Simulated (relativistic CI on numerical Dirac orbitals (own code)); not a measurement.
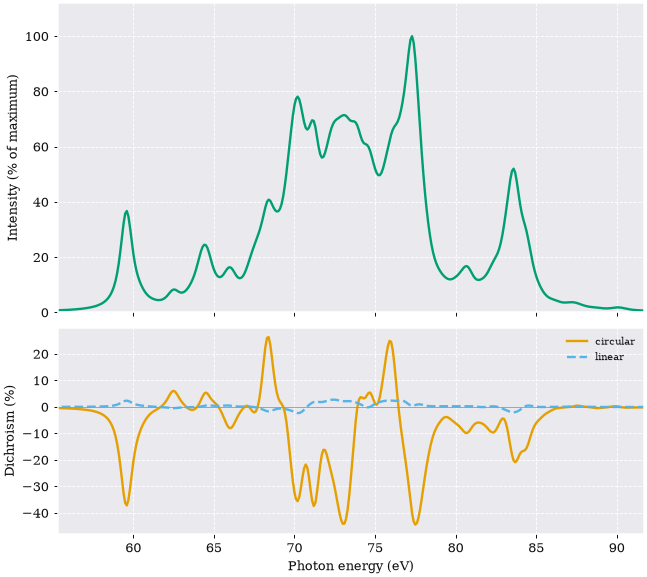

Computed core-level spectrum (absorption) of an ion of charge +4 in a field of Oh symmetry with 10Dq = 42,700 cm⁻¹. Multiplet model: relativistic Dirac–Coulomb–Breit theory, one configuration a step, Slater integrals scaled by 0.8, 300 K, Voigt broadening (Lorentzian 0.8 eV, Gaussian 0.3 eV full widths), computed with a radial Dirac CI code. Dichroism is for the ground state at zero temperature, magnetised by an exchange field of 10 meV on Sz (linear: z less the mean of x and y).

Which element and which edge or line is it?

Answer. M₂,₃ X-ray absorption of Co V (Co⁴⁺), initial configuration [Ar] 3d⁵. The main maxima lie at 59.6 eV (37), 62.5 eV (8), 64.4 eV (25), 66.0 eV (16), 68.4 eV (41), 70.2 eV (78), 71.1 eV (70), 73.1 eV (71), 77.3 eV (100), 80.7 eV (17) and 83.6 eV (52), heights in % of the largest; the centroid is at 73.5 eV. The ground state has S = 0.50. The circular dichroism (Δm = −1 less Δm = +1) is largest at 77.5 eV, −44 % of the isotropic maximum. The magnetised ground state has ⟨Lz⟩ = −0.85 and ⟨Sz⟩ = −0.20.

Limits of the model: free-ion energies, so absolute edge positions are off by a few eV from solids; core and valence shell share one n, so the strongest features autoionise and are far broader and can lie several eV off in experiment.
